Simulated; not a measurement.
**Run report: BNH4Cl2, molecular dynamics (part 1 of 3)**

BNH4Cl2, computed with RKS PBE/6-31G*.

It belongs to a series of runs on one base structure; here: dynamics from the highest image of the converged band. Figures and captions count atoms from 1; the log counts them from 0 in places.

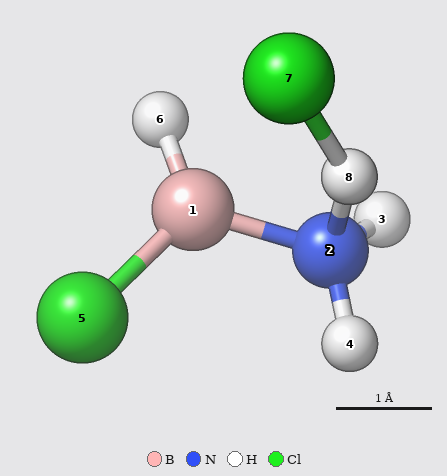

*The starting structure (ball-and-stick view, seen at a tilt; atoms are numbered from 1 in the order of the input).*

The input
```yaml
crystal:
  periodic: [false, false, false]
  atoms:
    - { symbol: B, position_ang: [0.05664, -0.000569, 0.22898] }
    - { symbol: "N", position_ang: [0.063511, -0.102516, 1.735231] }
    - { symbol: H, position_ang: [-0.831108, 0.08111, 2.201571] }
    - { symbol: H, position_ang: [0.845706, 0.338883, 2.231045] }
    - { symbol: Cl, position_ang: [1.502225, 0.62997, -0.545433] }
    - { symbol: H, position_ang: [-0.979134, -0.090559, -0.356228] }
    - { symbol: Cl, position_ang: [0.390271, -2.588656, 0.574507] }
    - { symbol: H, position_ang: [0.239189, -1.378461, 1.591427] }
basis:
  gaussian: { orbitals: "6-31G*" }
hamiltonian:
  xc: pbe
md:
  timestep: 0.5
  n_steps: 200
  ensemble: nve
  temperature: 100.0
  initial_velocities: maxwell_boltzmann
  seed: 4281
```

Run on 1 thread of Arm Neoverse V2, 24 GiB of memory available, shared host.

Command:
```bash
dft run input.yaml --threads 1 --pin off --max-ram 2048MiB --backend cpu --events-out ev --progress --plain --runs-dir out
```

The program's output
```
Engine: dft, aarch64-unknown-linux-gnu
Functional definition: PBE
  parameter kappa = 0.804
  parameter beta = 0.06672455060314922
  exchange = pbe_x(kappa = kappa, mu = beta*pi^2/3)
  correlation = pbe_c(beta = beta)
959 factors; their error is unknown
mean field evaluation 1: about -27259.5566 eV, gradient 4.8e1 eV
mean field evaluation 2: about -27252.1069 eV, gradient 7.4e1 eV
mean field evaluation 4: about -27264.1263 eV, gradient 3.7e0 eV
mean field evaluation 8: about -27264.1679 eV, gradient 6.2e-2 eV
mean field evaluation 16: about -27264.1240 eV, gradient 3.1e-5 eV
mean field -27264.12400473 eV, -1001.9380768870 hartree, gradient 3.1e-5 eV, S^2 0.000000; 0 other end points of the search recorded, 0 dependent functions left out
the calculation of the forces begins
reference -27264.12403165 eV, -1001.9380778763 hartree; 25, 25 occupied and 51, 51 virtual orbitals, 959 factors
md step     0: t =     0.00 fs  T =   100.0 K  F+E_penalty+E_count = -27264.12400473 eV  E_kin = 0.077556 eV  conserved = -27264.04644873 eV  (26 SCF iters)
these checks for a lower state are left out or cut short: starts, cluster_reference, orbital_swaps, neighbouring_geometries, increment
959 factors; their error is unknown
mean field -27264.12325149 eV, -1001.9380492057 hartree, gradient 1.1e-5 eV, S^2 0.000000; 0 other end points of the search recorded, 0 dependent functions left out
the calculation of the forces begins
reference -27264.12327841 eV, -1001.9380501950 hartree; 25, 25 occupied and 51, 51 virtual orbitals, 959 factors
md step     1: t =     0.50 fs  T =    99.0 K  F+E_penalty+E_count = -27264.12325149 eV  E_kin = 0.076819 eV  conserved = -27264.04643234 eV  (31 SCF iters)
[... from here on the SCF iterations and repeated set-up lines of each step are left out, up to the last step ...]
md step     2: t =     1.00 fs  T =    96.3 K  F+E_penalty+E_count = -27264.12108264 eV  E_kin = 0.074698 eV  conserved = -27264.04638466 eV  (30 SCF iters)
md step     3: t =     1.50 fs  T =    92.7 K  F+E_penalty+E_count = -27264.11824452 eV  E_kin = 0.071920 eV  conserved = -27264.04632466 eV  (29 SCF iters)
md step     4: t =     2.00 fs  T =    89.5 K  F+E_penalty+E_count = -27264.11566966 eV  E_kin = 0.069392 eV  conserved = -27264.04627802 eV  (29 SCF iters)
md step     5: t =     2.50 fs  T =    87.4 K  F+E_penalty+E_count = -27264.11408179 eV  E_kin = 0.067817 eV  conserved = -27264.04626432 eV  (30 SCF iters)
md step     6: t =     3.00 fs  T =    86.9 K  F+E_penalty+E_count = -27264.11369631 eV  E_kin = 0.067410 eV  conserved = -27264.04628645 eV  (29 SCF iters)
md step     7: t =     3.50 fs  T =    87.5 K  F+E_penalty+E_count = -27264.11417584 eV  E_kin = 0.067846 eV  conserved = -27264.04632946 eV  (30 SCF iters)
md step     8: t =     4.00 fs  T =    88.3 K  F+E_penalty+E_count = -27264.11485766 eV  E_kin = 0.068488 eV  conserved = -27264.04636937 eV  (30 SCF iters)
md step     9: t =     4.50 fs  T =    88.6 K  F+E_penalty+E_count = -27264.11511995 eV  E_kin = 0.068734 eV  conserved = -27264.04638621 eV  (30 SCF iters)
md step    10: t =     5.00 fs  T =    88.1 K  F+E_penalty+E_count = -27264.11469358 eV  E_kin = 0.068321 eV  conserved = -27264.04637266 eV  (30 SCF iters)
md step    11: t =     5.50 fs  T =    87.0 K  F+E_penalty+E_count = -27264.11378393 eV  E_kin = 0.067449 eV  conserved = -27264.04633474 eV  (30 SCF iters)
md step    12: t =     6.00 fs  T =    86.0 K  F+E_penalty+E_count = -27264.11298063 eV  E_kin = 0.066693 eV  conserved = -27264.04628796 eV  (30 SCF iters)
md step    13: t =     6.50 fs  T =    86.1 K  F+E_penalty+E_count = -27264.11302026 eV  E_kin = 0.066770 eV  conserved = -27264.04625009 eV  (30 SCF iters)
md step    14: t =     7.00 fs  T =    88.0 K  F+E_penalty+E_count = -27264.11450792 eV  E_kin = 0.068273 eV  conserved = -27264.04623532 eV  (30 SCF iters)
md step    15: t =     7.50 fs  T =    92.1 K  F+E_penalty+E_count = -27264.11769193 eV  E_kin = 0.071442 eV  conserved = -27264.04625042 eV  (30 SCF iters)
md step    16: t =     8.00 fs  T =    98.1 K  F+E_penalty+E_count = -27264.12235582 eV  E_kin = 0.076062 eV  conserved = -27264.04629408 eV  (30 SCF iters)
md step    17: t =     8.50 fs  T =   105.1 K  F+E_penalty+E_count = -27264.12785108 eV  E_kin = 0.081496 eV  conserved = -27264.04635543 eV  (29 SCF iters)
md step    18: t =     9.00 fs  T =   112.0 K  F+E_penalty+E_count = -27264.13326808 eV  E_kin = 0.086850 eV  conserved = -27264.04641811 eV  (30 SCF iters)
md step    19: t =     9.50 fs  T =   117.6 K  F+E_penalty+E_count = -27264.13769617 eV  E_kin = 0.091232 eV  conserved = -27264.04646458 eV  (30 SCF iters)
md step    20: t =    10.00 fs  T =   121.2 K  F+E_penalty+E_count = -27264.14049886 eV  E_kin = 0.094017 eV  conserved = -27264.04648202 eV  (30 SCF iters)
md step    21: t =    10.50 fs  T =   122.5 K  F+E_penalty+E_count = -27264.14150962 eV  E_kin = 0.095042 eV  conserved = -27264.04646762 eV  (30 SCF iters)
md step    22: t =    11.00 fs  T =   122.0 K  F+E_penalty+E_count = -27264.14106784 eV  E_kin = 0.094638 eV  conserved = -27264.04642983 eV  (30 SCF iters)
md step    23: t =    11.50 fs  T =   120.5 K  F+E_penalty+E_count = -27264.13987648 eV  E_kin = 0.093492 eV  conserved = -27264.04638462 eV  (30 SCF iters)
md step    24: t =    12.00 fs  T =   119.1 K  F+E_penalty+E_count = -27264.13874650 eV  E_kin = 0.092400 eV  conserved = -27264.04634689 eV  (30 SCF iters)
md step    25: t =    12.50 fs  T =   118.7 K  F+E_penalty+E_count = -27264.13835526 eV  E_kin = 0.092031 eV  conserved = -27264.04632414 eV  (30 SCF iters)
md step    26: t =    13.00 fs  T =   119.7 K  F+E_penalty+E_count = -27264.13912044 eV  E_kin = 0.092805 eV  conserved = -27264.04631578 eV  (30 SCF iters)
md step    27: t =    13.50 fs  T =   122.3 K  F+E_penalty+E_count = -27264.14120232 eV  E_kin = 0.094884 eV  conserved = -27264.04631818 eV  (30 SCF iters)
md step    28: t =    14.00 fs  T =   126.7 K  F+E_penalty+E_count = -27264.14456439 eV  E_kin = 0.098235 eV  conserved = -27264.04632920 eV  (30 SCF iters)
md step    29: t =    14.50 fs  T =   132.4 K  F+E_penalty+E_count = -27264.14902068 eV  E_kin = 0.102672 eV  conserved = -27264.04634854 eV  (30 SCF iters)
md step    30: t =    15.00 fs  T =   139.1 K  F+E_penalty+E_count = -27264.15425894 eV  E_kin = 0.107884 eV  conserved = -27264.04637472 eV  (31 SCF iters)
md step    31: t =    15.50 fs  T =   146.3 K  F+E_penalty+E_count = -27264.15987460 eV  E_kin = 0.113472 eV  conserved = -27264.04640299 eV  (31 SCF iters)
md step    32: t =    16.00 fs  T =   153.5 K  F+E_penalty+E_count = -27264.16544002 eV  E_kin = 0.119012 eV  conserved = -27264.04642767 eV  (31 SCF iters)
md step    33: t =    16.50 fs  T =   160.1 K  F+E_penalty+E_count = -27264.17058636 eV  E_kin = 0.124142 eV  conserved = -27264.04644470 eV  (32 SCF iters)
md step    34: t =    17.00 fs  T =   165.8 K  F+E_penalty+E_count = -27264.17506216 eV  E_kin = 0.128609 eV  conserved = -27264.04645285 eV  (32 SCF iters)
md step    35: t =    17.50 fs  T =   170.6 K  F+E_penalty+E_count = -27264.17875342 eV  E_kin = 0.132301 eV  conserved = -27264.04645233 eV  (32 SCF iters)
md step    36: t =    18.00 fs  T =   174.4 K  F+E_penalty+E_count = -27264.18168554 eV  E_kin = 0.135243 eV  conserved = -27264.04644243 eV  (27 SCF iters)
md step    37: t =    18.50 fs  T =   177.4 K  F+E_penalty+E_count = -27264.18403952 eV  E_kin = 0.137619 eV  conserved = -27264.04642052 eV  (31 SCF iters)
md step    38: t =    19.00 fs  T =   180.3 K  F+E_penalty+E_count = -27264.18619265 eV  E_kin = 0.139809 eV  conserved = -27264.04638414 eV  (30 SCF iters)
md step    39: t =    19.50 fs  T =   183.6 K  F+E_penalty+E_count = -27264.18875263 eV  E_kin = 0.142418 eV  conserved = -27264.04633486 eV  (31 SCF iters)
md step    40: t =    20.00 fs  T =   188.6 K  F+E_penalty+E_count = -27264.19252196 eV  E_kin = 0.146239 eV  conserved = -27264.04628273 eV  (30 SCF iters)
md step    41: t =    20.50 fs  T =   196.1 K  F+E_penalty+E_count = -27264.19833080 eV  E_kin = 0.152083 eV  conserved = -27264.04624752 eV  (30 SCF iters)
md step    42: t =    21.00 fs  T =   206.9 K  F+E_penalty+E_count = -27264.20673031 eV  E_kin = 0.160478 eV  conserved = -27264.04625269 eV  (30 SCF iters)
md step    43: t =    21.50 fs  T =   220.9 K  F+E_penalty+E_count = -27264.21763905 eV  E_kin = 0.171325 eV  conserved = -27264.04631364 eV  (30 SCF iters)
md step    44: t =    22.00 fs  T =   236.9 K  F+E_penalty+E_count = -27264.23012109 eV  E_kin = 0.183696 eV  conserved = -27264.04642544 eV  (30 SCF iters)
md step    45: t =    22.50 fs  T =   252.6 K  F+E_penalty+E_count = -27264.24248338 eV  E_kin = 0.195927 eV  conserved = -27264.04655684 eV  (30 SCF iters)
md step    46: t =    23.00 fs  T =   265.8 K  F+E_penalty+E_count = -27264.25277420 eV  E_kin = 0.206118 eV  conserved = -27264.04665644 eV  (30 SCF iters)
md step    47: t =    23.50 fs  T =   274.5 K  F+E_penalty+E_count = -27264.25957594 eV  E_kin = 0.212904 eV  conserved = -27264.04667172 eV  (31 SCF iters)
md step    48: t =    24.00 fs  T =   278.8 K  F+E_penalty+E_count = -27264.26279439 eV  E_kin = 0.216219 eV  conserved = -27264.04657555 eV  (30 SCF iters)
md step    49: t =    24.50 fs  T =   280.6 K  F+E_penalty+E_count = -27264.26404274 eV  E_kin = 0.217655 eV  conserved = -27264.04638822 eV  (30 SCF iters)
md step    50: t =    25.00 fs  T =   283.8 K  F+E_penalty+E_count = -27264.26629496 eV  E_kin = 0.220115 eV  conserved = -27264.04618043 eV  (30 SCF iters)
md step    51: t =    25.50 fs  T =   292.4 K  F+E_penalty+E_count = -27264.27278963 eV  E_kin = 0.226745 eV  conserved = -27264.04604459 eV  (30 SCF iters)
md step    52: t =    26.00 fs  T =   308.9 K  F+E_penalty+E_count = -27264.28562875 eV  E_kin = 0.239584 eV  conserved = -27264.04604471 eV  (31 SCF iters)
md step    53: t =    26.50 fs  T =   333.5 K  F+E_penalty+E_count = -27264.30481612 eV  E_kin = 0.258638 eV  conserved = -27264.04617833 eV  (31 SCF iters)
md step    54: t =    27.00 fs  T =   363.5 K  F+E_penalty+E_count = -27264.32829274 eV  E_kin = 0.281912 eV  conserved = -27264.04638027 eV  (27 SCF iters)
md step    55: t =    27.50 fs  T =   395.0 K  F+E_penalty+E_count = -27264.35291657 eV  E_kin = 0.306353 eV  conserved = -27264.04656365 eV  (31 SCF iters)
md step    56: t =    28.00 fs  T =   424.4 K  F+E_penalty+E_count = -27264.37579169 eV  E_kin = 0.329128 eV  conserved = -27264.04666374 eV  (31 SCF iters)
md step    57: t =    28.50 fs  T =   449.5 K  F+E_penalty+E_count = -27264.39528863 eV  E_kin = 0.348630 eV  conserved = -27264.04665813 eV  (30 SCF iters)
md step    58: t =    29.00 fs  T =   470.5 K  F+E_penalty+E_count = -27264.41142799 eV  E_kin = 0.364865 eV  conserved = -27264.04656260 eV  (29 SCF iters)
md step    59: t =    29.50 fs  T =   489.0 K  F+E_penalty+E_count = -27264.42566227 eV  E_kin = 0.379246 eV  conserved = -27264.04641615 eV  (30 SCF iters)
md step    60: t =    30.00 fs  T =   508.0 K  F+E_penalty+E_count = -27264.44026731 eV  E_kin = 0.394000 eV  conserved = -27264.04626768 eV  (29 SCF iters)
md step    61: t =    30.50 fs  T =   530.5 K  F+E_penalty+E_count = -27264.45756659 eV  E_kin = 0.411403 eV  conserved = -27264.04616403 eV  (29 SCF iters)
md step    62: t =    31.00 fs  T =   558.4 K  F+E_penalty+E_count = -27264.47918882 eV  E_kin = 0.433050 eV  conserved = -27264.04613888 eV  (29 SCF iters)
md step    63: t =    31.50 fs  T =   592.3 K  F+E_penalty+E_count = -27264.50553779 eV  E_kin = 0.459335 eV  conserved = -27264.04620237 eV  (29 SCF iters)
md step    64: t =    32.00 fs  T =   630.9 K  F+E_penalty+E_count = -27264.53562142 eV  E_kin = 0.489281 eV  conserved = -27264.04634069 eV  (29 SCF iters)
md step    65: t =    32.50 fs  T =   671.5 K  F+E_penalty+E_count = -27264.56728697 eV  E_kin = 0.520771 eV  conserved = -27264.04651618 eV  (29 SCF iters)
md step    66: t =    33.00 fs  T =   710.7 K  F+E_penalty+E_count = -27264.59782907 eV  E_kin = 0.551154 eV  conserved = -27264.04667517 eV  (29 SCF iters)
md step    67: t =    33.50 fs  T =   745.4 K  F+E_penalty+E_count = -27264.62484604 eV  E_kin = 0.578087 eV  conserved = -27264.04675927 eV  (29 SCF iters)
md step    68: t =    34.00 fs  T =   774.2 K  F+E_penalty+E_count = -27264.64715535 eV  E_kin = 0.600433 eV  conserved = -27264.04672203 eV  (29 SCF iters)
md step    69: t =    34.50 fs  T =   798.0 K  F+E_penalty+E_count = -27264.66548412 eV  E_kin = 0.618929 eV  conserved = -27264.04655534 eV  (29 SCF iters)
md step    70: t =    35.00 fs  T =   820.4 K  F+E_penalty+E_count = -27264.68254316 eV  E_kin = 0.636232 eV  conserved = -27264.04631160 eV  (29 SCF iters)
md step    71: t =    35.50 fs  T =   845.9 K  F+E_penalty+E_count = -27264.70217058 eV  E_kin = 0.656072 eV  conserved = -27264.04609866 eV  (29 SCF iters)
md step    72: t =    36.00 fs  T =   878.9 K  F+E_penalty+E_count = -27264.72766415 eV  E_kin = 0.681633 eV  conserved = -27264.04603081 eV  (29 SCF iters)
md step    73: t =    36.50 fs  T =   920.5 K  F+E_penalty+E_count = -27264.76007302 eV  E_kin = 0.713918 eV  conserved = -27264.04615492 eV  (26 SCF iters)
md step    74: t =    37.00 fs  T =   968.5 K  F+E_penalty+E_count = -27264.79751552 eV  E_kin = 0.751101 eV  conserved = -27264.04641477 eV  (29 SCF iters)
md step    75: t =    37.50 fs  T =  1017.8 K  F+E_penalty+E_count = -27264.83603050 eV  E_kin = 0.789344 eV  conserved = -27264.04668685 eV  (29 SCF iters)
md step    76: t =    38.00 fs  T =  1063.2 K  F+E_penalty+E_count = -27264.87143909 eV  E_kin = 0.824582 eV  conserved = -27264.04685740 eV  (29 SCF iters)
md step    77: t =    38.50 fs  T =  1101.4 K  F+E_penalty+E_count = -27264.90109935 eV  E_kin = 0.854223 eV  conserved = -27264.04687637 eV  (29 SCF iters)
md step    78: t =    39.00 fs  T =  1132.0 K  F+E_penalty+E_count = -27264.92471362 eV  E_kin = 0.877948 eV  conserved = -27264.04676524 eV  (29 SCF iters)
md step    79: t =    39.50 fs  T =  1157.2 K  F+E_penalty+E_count = -27264.94403698 eV  E_kin = 0.897447 eV  conserved = -27264.04659020 eV  (29 SCF iters)
md step    80: t =    40.00 fs  T =  1180.4 K  F+E_penalty+E_count = -27264.96186392 eV  E_kin = 0.915435 eV  conserved = -27264.04642867 eV  (29 SCF iters)
md step    81: t =    40.50 fs  T =  1204.9 K  F+E_penalty+E_count = -27264.98082037 eV  E_kin = 0.934480 eV  conserved = -27264.04634086 eV  (30 SCF iters)
md step    82: t =    41.00 fs  T =  1232.7 K  F+E_penalty+E_count = -27265.00240021 eV  E_kin = 0.956045 eV  conserved = -27264.04635563 eV  (29 SCF iters)
md step    83: t =    41.50 fs  T =  1263.6 K  F+E_penalty+E_count = -27265.02648579 eV  E_kin = 0.980016 eV  conserved = -27264.04646976 eV  (30 SCF iters)
md step    84: t =    42.00 fs  T =  1295.5 K  F+E_penalty+E_count = -27265.05138587 eV  E_kin = 1.004731 eV  conserved = -27264.04665438 eV  (29 SCF iters)
md step    85: t =    42.50 fs  T =  1324.8 K  F+E_penalty+E_count = -27265.07428921 eV  E_kin = 1.027424 eV  conserved = -27264.04686529 eV  (29 SCF iters)
md step    86: t =    43.00 fs  T =  1347.3 K  F+E_penalty+E_count = -27265.09198467 eV  E_kin = 1.044936 eV  conserved = -27264.04704890 eV  (29 SCF iters)
md step    87: t =    43.50 fs  T =  1359.8 K  F+E_penalty+E_count = -27265.10172886 eV  E_kin = 1.054580 eV  conserved = -27264.04714872 eV  (29 SCF iters)
md step    88: t =    44.00 fs  T =  1360.3 K  F+E_penalty+E_count = -27265.10213008 eV  E_kin = 1.055008 eV  conserved = -27264.04712229 eV  (29 SCF iters)
md step    89: t =    44.50 fs  T =  1349.8 K  F+E_penalty+E_count = -27265.09378617 eV  E_kin = 1.046819 eV  conserved = -27264.04696734 eV  (29 SCF iters)
```
